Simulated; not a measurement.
# Simulated STM of Co monolayer on Ir(100), started antiferromagnetic, part 3 of 3

Aim: Tersoff-Hamann images and vacuum spectra of Co monolayer on Ir(100), started antiferromagnetic.

Plane-wave DFT, PBE, built-in PAW (the session's first sound run).

So far, work function, upper face (eV): step 2 (relaxing the slab) 4.57.

In doubt: warnings of the run leave room for a lower electronic state (steps 3, 5), so energies may not be the lowest and differences between runs may mislead.

## (3) Band densities for the images (continued)

Level of this step: plane-wave DFT, PBE, built-in PAW; Tersoff-Hamann images.

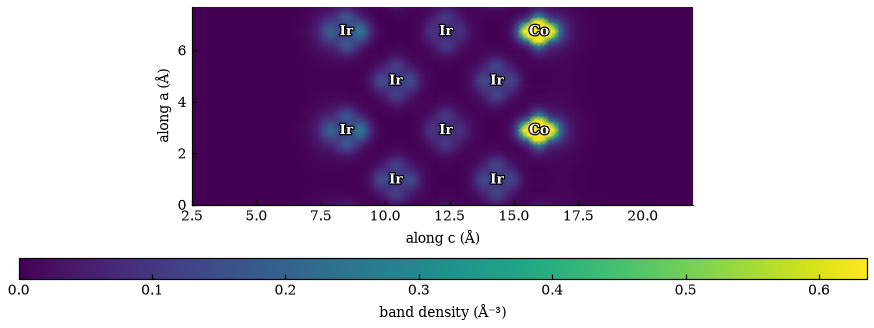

Band density in the ca plane at fractional y = 0.000, with atoms of Ir and Co within 0.2 Å of it. The map starts off the cell's origin, so that atoms lie inside it. The far vacuum is left out of the map.

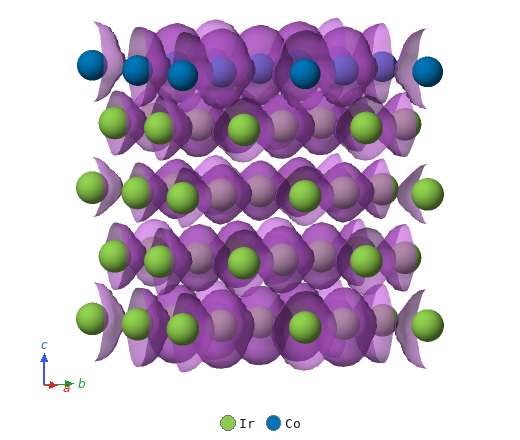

Surface of band density = 0.043 Å⁻³, which holds about 70 % of the integral of its size. 2×2×1 cells are drawn.

By hand: a state at energy E under a flat barrier decays with κ = 0.512 √(barrier in eV) Å⁻¹. For the window at +0.05 V the mean barrier is 4.64 − (+0.03) = 4.61 eV, so κ = 1.10 Å⁻¹ for states at the zone centre; the fit gives 1.25 Å⁻¹. It is larger, as for states with momentum along the surface, which decay faster.

Over the biases and setpoints the corrugation runs from 0.0075 to 0.21 Å.

## (4) Varying the input

A run with a changed input: it repeats the earlier run that gave the images with kpoints.mp_grid.grid from [16, 16, 1] to [4, 4, 1]; its output block differs too.

input.yaml

```yaml
crystal:
  lattice:
    - [3.84, 0.0, 0.0]
    - [0.0, 3.84, 0.0]
    - [0.0, 0.0, 24.5574468085]
  atoms:
    - { symbol: Ir, position: [0.0, 0.0, 0.3461271877] }
    - { symbol: Ir, position: [0.5, 0.5, 0.3461271877] }
    - { symbol: Ir, position: [0.0, 0.5, 0.4243112112] }
    - { symbol: Ir, position: [0.5, 0.0, 0.4243112112] }
    - { symbol: Ir, position: [0.0, 0.0, 0.5034613106] }
    - { symbol: Ir, position: [0.5, 0.5, 0.5034613112] }
    - { symbol: Ir, position: [0.0, 0.5, 0.5842442738] }
    - { symbol: Ir, position: [0.5, 0.0, 0.5842442738] }
    - { symbol: Co, position: [0.0, 0.0, 0.6503502399], spin: 3.0 }
    - { symbol: Co, position: [0.5, 0.5, 0.6503502412], spin: -3.0 }
magnetization:
  spin_polarized: true
kpoints:
  mp_grid: { grid: [4, 4, 1] }
hamiltonian:
  xc: pbe
scf:
  occupations: { method: fermi_dirac, width: 0.05 }
  convergence: { dr2_threshold: 1.0e-09 }
  n_extra_bands: 22
efield:
  axis: 3
  dipole_correction: true
  ramp_position: 0.97
  ramp_width: 0.06
output:
  band_densities: [{ e_range: [-0.4, 0] }, { e_range: [0, 0.4] }]
  write_potential: true
  write_density: true
  volumetric_format: npy
```

On the command line:

```sh
$ dft run input.yaml --threads 4 --pin off --max-ram 6144MiB --backend cpu --events-out ev --progress --plain --runs-dir out
```

Numbers of over 12 decimals in the logs are rounded to 6 here.

Log:

```text
[...]
Crystal: 10 atoms, lattice volume = 362.114 Å³
Basis set: ecut = 420 eV, 7099 PW (Γ)
Bands: 107, of which v1, the nominal top of the filled ones, is band 85 counted from 1 (84 counted from 0)
Symmetry: 8 space group operations
k-points: 6 of 16
[...]
Starting moments: Σ|m| = 6 μB on 2 of 10 sites
[...]
SCF iter   1: F=—  HF=-105729.649440 eV  |F-HF|=—  |Δ(HF+E_count)|=         —  Δρ=2.67e-2 (↑2.67e-2 ↓2.67e-2)  dr2=8.30e0  dr2_m=1.48e0  M=-0.001 μB ∫|m|=4.905 μB  β_m=0.30  ethr=3.10e-3  p=0.000 e·Å  D=8.42e-7 V/Å  ΔV_dip=-0.00 eV  dr2_dipole=6.26e-1  V_vac-E_F(+/−)=6.56/6.56 eV  ⟨swp⟩=8.0  Hψ=5736  notcnv=0  defer=34
[...]
SCF iter  23: F=-105729.224506 eV  HF=-105729.224506 eV  |F-HF|=1.54e-9  |Δ(HF+E_count)|=  2.47e-10  Δρ=2.60e-7 (↑8.79e-8 ↓2.60e-7)  dr2=9.31e-10  dr2_m=5.23e-11  M=-0.000 μB ∫|m|=3.540 μB  ethr=1.00e-12  p=0.070 e·Å  D=3.49e-2 V/Å  ΔV_dip=-0.86 eV  dr2_dipole=2.68e-10  V_vac-E_F(+/−)=4.65/5.51 eV  ⟨swp⟩=2.3  Hψ=3169  notcnv=0
SCF 1 converged in 23 iterations: F = -105729.224506 eV  dr2 = 9.31e-10
[...]
SCF converged after 23 iterations
Magnetization: -0.0000 μB (85.0000 up, 85.0000 down)
Absolute magnetization: 3.5449 μB (∫|ρ↑−ρ↓|, with the PAW one-centre terms)
[...]
Per-site moments (μB) at R_I (Å): [(0.074112, 1.120057), (-0.074114, 1.120057), (-4.099373080494558e-7, 1.120057), (-4.099373080210757e-7, 1.120057), (-0.095799, 1.120057), (0.095799, 1.120057), (-2.3704657830743852e-6, 1.037157), (-2.3704657831187554e-6, 1.037157), (1.410175, 1.037157), (-1.410190, 1.037157)]
Free energy (F): -105729.224506 eV
[...]
Internal energy: -105729.089044 eV  (E = F + TS)
E sigma→0 (E₀):  -105729.156775 eV
Entropy (-TS):   -0.135461 eV (-13.546 meV/atom)
Fermi energy:    6.050309 eV
Dipole field:    D = 0.034892 V/Å  (p = 0.069826 e·Å, saw-weighted, corrected)
Work function:   Φ+ = 4.6521 eV   Φ− = 5.5090 eV
[...]
--- Band table (eV; the first three rows and the last of 12) ---
  k-point 0 ↑: bands = [... 81 lower, 6.1691, 6.4331, 6.4331, 6.4828, 6.4992, 6.7064, 6.7577, 6.9514, ... 18 higher]
  k-point 1 ↑: bands = [... 81 lower, 5.7119, 5.8529, 6.0022, 6.0803, 6.1095, 6.2234, 6.2245, 6.3304, ... 18 higher]
  k-point 2 ↑: bands = [... 81 lower, 4.8935, 5.0416, 5.1313, 5.4709, 5.5187, 5.6842, 5.9603, 6.0056, ... 18 higher]
  k-point 5 ↓: bands = [... 81 lower, 6.0872, 6.0893, 6.0893, 6.1444, 6.1974, 6.2765, 6.2765, 6.5973, ... 18 higher]
--- Band densities, each state counted as filled ---
  window                                       electrons  max residual (eV)  cut levels
  e_range: [-0.4, 0]                 2.687500 + 2.687500             2.5e-6           0
  e_range: [0, 0.4]                  3.125000 + 3.125000             1.2e-5           0
```

Elapsed: 19 s, on 4 threads of Intel Xeon Platinum 8488C (Sapphire Rapids), shared host; peak memory 1.3 GiB; 68 s of CPU time.

```csv
quantity,this run,earlier run,difference
"work function, upper face (eV)",4.652,4.639,0.013
"work function, lower face (eV)",5.509,5.548,-0.039
dipole along the normal (e·Å),0.06983,0.07408,-0.0043
total moment (μB),-2.12e-5,-1.34e-4,1.1e-4
decay constant at -0.4 V (Å⁻¹),1.184,1.163,0.021
"corrugation at -0.4 V, setpoint from 3 Å (Å)",0.1576,0.1397,0.018
"corrugation at -0.4 V, setpoint from 3 Å, polarised tip (Å)",0.1673,0.1442,0.023
decay constant at +0.4 V (Å⁻¹),1.114,1.116,-0.0021
"corrugation at +0.4 V, setpoint from 3 Å (Å)",0.05094,0.1036,-0.053
```

What moves beyond 0.01 in its unit (for the dipole 0.5 % and 5e-5 e·Å, for corrugations under 0.1 Å a tenth of their size): dipole along the normal (-0.00425 e·Å), corrugation at +0.4 V, setpoint from 3 Å (-0.0527 Å), work function, lower face (-0.039 eV), corrugation at -0.4 V, setpoint from 3 Å, polarised tip (+0.0231 Å) and decay constant at -0.4 V (+0.0213 Å⁻¹), among others.

The change shows in the results, which are not taken further.

## (5) A changed input

Another changed input: it repeats the earlier run that gave the images with efield.dipole_correction from true to false and efield.amplitude to 0.1; its output block differs too.

Edit input.yaml of step 4 so:

```diff
@@ -19,3 +19,3 @@
 kpoints:
-  mp_grid: { grid: [4, 4, 1] }
+  mp_grid: { grid: [16, 16, 1] }
 hamiltonian:
@@ -28,5 +28,6 @@
   axis: 3
-  dipole_correction: true
+  dipole_correction: false
   ramp_position: 0.97
   ramp_width: 0.06
+  amplitude: 0.1
 output:
```

Log:

```text
[...]
Crystal: 10 atoms, lattice volume = 362.114 Å³
Basis set: ecut = 420 eV, 7099 PW (Γ)
Bands: 107, of which v1, the nominal top of the filled ones, is band 85 counted from 1 (84 counted from 0)
Symmetry: 8 space group operations
k-points: 45 of 256
[...]
Starting moments: Σ|m| = 6 μB on 2 of 10 sites
[...]
SCF iter   1: F=—  HF=-105730.627243 eV  |F-HF|=—  |Δ(HF+E_count)|=         —  Δρ=2.63e-2 (↑2.63e-2 ↓2.63e-2)  dr2=4.14e1  dr2_m=9.68e-1  M=-0.002 μB ∫|m|=5.058 μB  β_m=0.30  ethr=3.10e-3  p=0.000 e·Å  V_vac-E_F(+/−)=7.76/5.53 eV  ⟨swp⟩=8.0  Hψ=43004  notcnv=0  defer=175
[...]
SCF iter  19: F=-105729.426409 eV  HF=-105729.426409 eV  |F-HF|=2.91e-10  |Δ(HF+E_count)|=  8.73e-10  Δρ=1.40e-7 (↑1.37e-7 ↓1.40e-7)  dr2=3.23e-10  dr2_m=2.56e-11  M=-0.000 μB ∫|m|=3.240 μB  ethr=1.00e-12  p=0.291 e·Å  V_vac-E_F(+/−)=5.98/4.05 eV  ⟨swp⟩=12.7  Hψ=42097  notcnv=0
SCF 1 converged in 19 iterations: F = -105729.426409 eV  dr2 = 3.23e-10
[...]
SCF converged after 19 iterations
Magnetization: -0.0000 μB (85.0000 up, 85.0000 down)
Absolute magnetization: 3.2460 μB (∫|ρ↑−ρ↓|, with the PAW one-centre terms)
[...]
Per-site moments (μB) at R_I (Å): [(0.015971, 1.120057), (-0.015970, 1.120057), (4.6714913049018016e-7, 1.120057), (4.671491304386375e-7, 1.120057), (-0.061090, 1.120057), (0.061089, 1.120057), (-3.5555147466137016e-6, 1.037157), (-3.5555147468664952e-6, 1.037157), (1.373057, 1.037157), (-1.373081, 1.037157)]
Free energy (F): -105729.426409 eV
[...]
Internal energy: -105729.307100 eV  (E = F + TS)
E sigma→0 (E₀):  -105729.366754 eV
Entropy (-TS):   -0.119310 eV (-11.931 meV/atom)
Fermi energy:    6.006440 eV
Dipole field:    D = 0.145315 V/Å  (p = 0.290801 e·Å, saw-weighted)
Work function:   not extracted (applied field tilts the vacuum); planar V_es + V_field profile in the machine report
[...]
--- Band table (eV; the first three rows and the last of 90) ---
  k-point 0 ↑: bands = [... 81 lower, 6.1724, 6.3795, 6.3795, 6.4984, 6.5210, 6.6998, 6.7488, 6.9871, ... 18 higher]
  k-point 1 ↑: bands = [... 81 lower, 6.1528, 6.1599, 6.3964, 6.4723, 6.5187, 6.5946, 6.6938, 6.9555, ... 18 higher]
  k-point 2 ↑: bands = [... 81 lower, 6.0962, 6.1398, 6.3014, 6.3512, 6.4541, 6.4690, 6.6110, 6.7480, ... 18 higher]
  k-point 44 ↓: bands = [... 81 lower, 6.1205, 6.1236, 6.1236, 6.1539, 6.1785, 6.2273, 6.2273, 6.6356, ... 18 higher]
--- Band densities, each state counted as filled ---
  window                                       electrons  max residual (eV)  cut levels
  e_range: [-0.4, 0]                 2.859375 + 2.859375             4.0e-6           0
  e_range: [0, 0.4]                  3.113281 + 3.113281             1.5e-5           0
```

Elapsed: 2 min, on 4 threads; peak memory 3.7 GiB.

```csv
quantity,this run,earlier run,difference
dipole along the normal (e·Å),0.2908,0.07408,0.22
total moment (μB),-3.30e-5,-1.34e-4,1.0e-4
decay constant at -0.4 V (Å⁻¹),1.241,1.163,0.079
"corrugation at -0.4 V, setpoint from 3 Å (Å)",0.1365,0.1397,-0.0032
"corrugation at -0.4 V, setpoint from 3 Å, polarised tip (Å)",0.1421,0.1442,-0.0021
decay constant at +0.4 V (Å⁻¹),1.200,1.116,0.084
"corrugation at +0.4 V, setpoint from 3 Å (Å)",0.1033,0.1036,-3.0e-4
```

The applied field differs between the two, so the dipoles differ in any case.

With the dipole correction off, the periodic images add a field of their own to the typed one.

Besides the dipole, what moves beyond 0.01 in its unit (for the dipole 0.5 % and 5e-5 e·Å, for corrugations under 0.1 Å a tenth of their size): decay constant at +0.4 V (+0.0839 Å⁻¹) and decay constant at -0.4 V (+0.0787 Å⁻¹).

These numbers are not those of the isolated slab.

## (6) Results

| Quantity | Value |
| --- | --- |
| work function | 4.64 eV |
| filled states, sample bias -0.05 V, setpoint the mean density at 3 Å | corrugation 0.21 Å, highest over Co |
| filled states, sample bias -0.05 V, setpoint the mean density at 5 Å | corrugation 0.024 Å, highest over Co |
| filled states, sample bias -0.4 V, setpoint the mean density at 3 Å | corrugation 0.14 Å, highest over Co |
| filled states, sample bias -0.4 V, setpoint the mean density at 5 Å | corrugation 0.017 Å, highest over Co |
| filled states, sample bias -1.2 V, setpoint the mean density at 3 Å | corrugation 0.092 Å, highest over Co |
| filled states, sample bias -1.2 V, setpoint the mean density at 5 Å | corrugation 0.011 Å, highest over Co |
| empty states, sample bias +0.05 V, setpoint the mean density at 3 Å | corrugation 0.21 Å, highest over Co |
| empty states, sample bias +0.05 V, setpoint the mean density at 5 Å | corrugation 0.041 Å, highest over Co |
| empty states, sample bias +0.4 V, setpoint the mean density at 3 Å | corrugation 0.10 Å, highest over Co |
| empty states, sample bias +0.4 V, setpoint the mean density at 5 Å | corrugation 0.012 Å, highest over Co |
| empty states, sample bias +1.2 V, setpoint the mean density at 3 Å | corrugation 0.079 Å, highest over Co |
| empty states, sample bias +1.2 V, setpoint the mean density at 5 Å | corrugation 0.0075 Å, too flat to name a site |

What this shows: The bright spots lie over Co in the filled states and over Co in the empty states, with corrugations from 0.0075 to 0.21 Å. Between 3 and 5 Å the density falls as exp(−2κz) with κ from 1.07 to 1.25 Å⁻¹, so the current drops by a factor of 8.5 to 12 per ångström. A spin-polarised tip changes the corrugation; over all biases run the largest change is from 0.21 to 0.27 Å. Atoms of opposite moment, alike to a plain tip, then look different. Windows of 0.1 eV or less hold few states of the mesh, so their images are sensitive to sampling. The Tersoff-Hamann model takes an s-wave tip and leaves out forces between tip and sample. The in-plane cell was held at the value typed in, not relaxed. The program found another magnetic order that lies lower in at least one run, so the order shown is not the ground state. Spin-orbit coupling is left out, which matters for the bands of elements this heavy. The program flags that a lower electronic or magnetic state may exist in some of these runs, so differences between them are in doubt.

[Logs are printed without paths, hosts, clocks, repeated set-up lines and the standing remarks that a program may print on its own settings, such as how far it seeks lower states.]

[Hosts, paths, dates, database ids (printed as entryN), source tags and the programs' standing remarks are cut or masked in the printed files.]
